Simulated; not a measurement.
Consider WSe.

Input

```
crystal:
  lattice:
    - [3.5486714803, 0.0, 3.5486714803]
    - [0.0, 3.5486714803, 3.5486714803]
    - [0.0, 0.0, 7.0973429606]
  atoms:
    - { symbol: W, position: [0.0, 0.0, 0.0], spin: 1.0 }
    - { symbol: Se, position: [0.5, 0.5, 0.75] }
    - { symbol: W, position: [0.0, 0.0, 0.5], spin: -1.0 }
    - { symbol: Se, position: [0.5, 0.5, 0.25] }
basis:
  ecutwfc: 420
kpoints:
  mp_grid: { grid: [12, 12, 6] }
hamiltonian:
  xc: pbe
  hubbard: { sites: [{ species: W, l: d, u_eff: 6.2 }] }
scf:
  occupations: { method: gaussian, width: 0.1 }
output:
  forces: true
  stress: true
  eigenvalues: true
  populations: true
  write_density: true
  write_potential: true
  elf: true
  volumetric_format: npy
magnetization:
  spin_polarized: true
```

Command:

```sh
dft run input.yaml --threads 1 --pin off --max-ram 2560MiB --backend cpu --events-out ev --progress --plain --runs-dir out
```

Below, planes, directions and counts refer to the cell of the magnetic structure (a = 7.10 Å, b = 7.10 Å, c = 7.10 Å, α = 90.00°, β = 90.00°, γ = 90.00°).

Space group Pm-3m (the run itself found Fm-3m); started from the CsCl (B2) prototype, which need not be the ambient phase; not relaxed (largest force 1.2 eV/Å); the SCF solution may not be the lowest one; Hubbard U of 6.2 eV on W d only; the program warned that a lower state may break the symmetry and another magnetic order may lie lower; spin-polarised.

Method: DFT PBE+U, scalar-relativistic, plane waves, PAW.

### Predict the valence pseudo-density and spin density between the atoms.

W–Se (3.07 Å): ρ at the midpoint is about 0.21 e/Å³.
The largest spin moments sit on W: +3.4 μB (×4) and −3.1 μB (×4) in one cell of 16 atoms, with smaller moments on Se (up to −0.19 μB): antiferromagnetic in this solution, which needn't be the ground state, with every nearest magnetic neighbour opposed. The cell of the calculation (4 atoms) carries 0.0 μB of net spin moment.

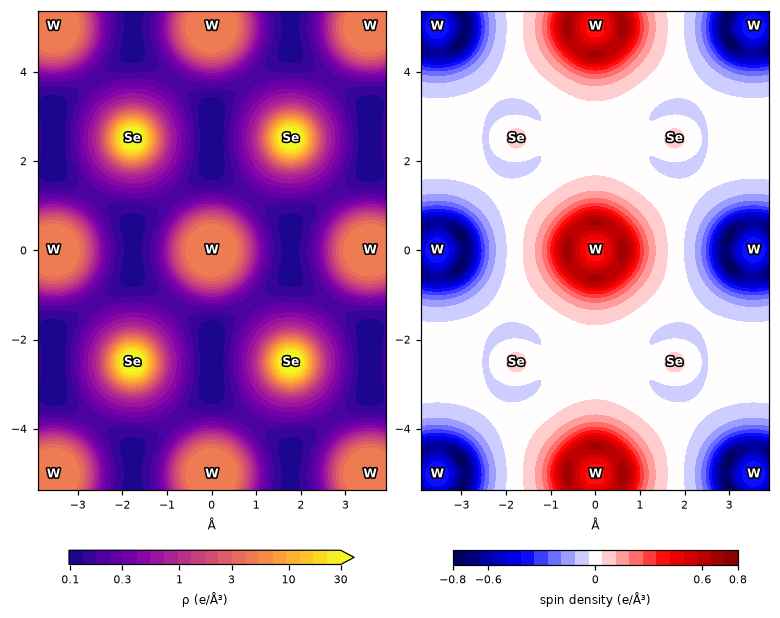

Computed valence pseudo-density and spin density on the (110) plane of the cell of the magnetic structure, in this order. 

In a PAW calculation such maps are meaningful between the atoms, not at the nuclei.

A run of the PBE+U single point behind this (4 atoms in its input) took 5.7 min (wall time) on one thread of Intel Xeon at 2.7 GHz, with a peak memory of 1.8 GiB. The host was shared, so the time is rough. The program was a development build.
